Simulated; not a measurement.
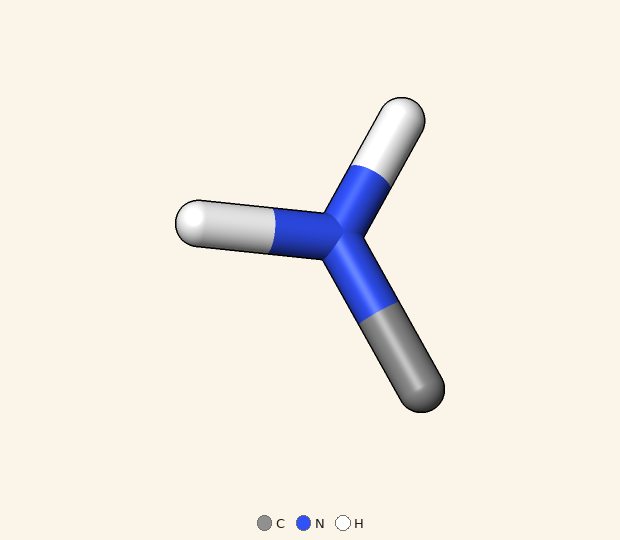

The species has charge +1 and is a spin singlet. The geometry was computed by an optimisation with PBE0-D4/def2-TZVP. No frequency run is at hand to confirm it as a minimum. Properties computed with RKS PBE0-D4/def2-TZVPP.

Predict the main results.

The species is CH₂N⁺.
- HOMO energy (Kohn–Sham orbital): −17.93 eV
- LUMO energy (Kohn–Sham orbital): −11.26 eV
- HOMO–LUMO gap: 6.67 eV

Run time: the PBE0-D4/def2-TZVPP run behind this (4 atoms in its input) took 0.45 s (wall time) on 2 threads of Arm Neoverse V2. The host was shared, and the program was a development build.
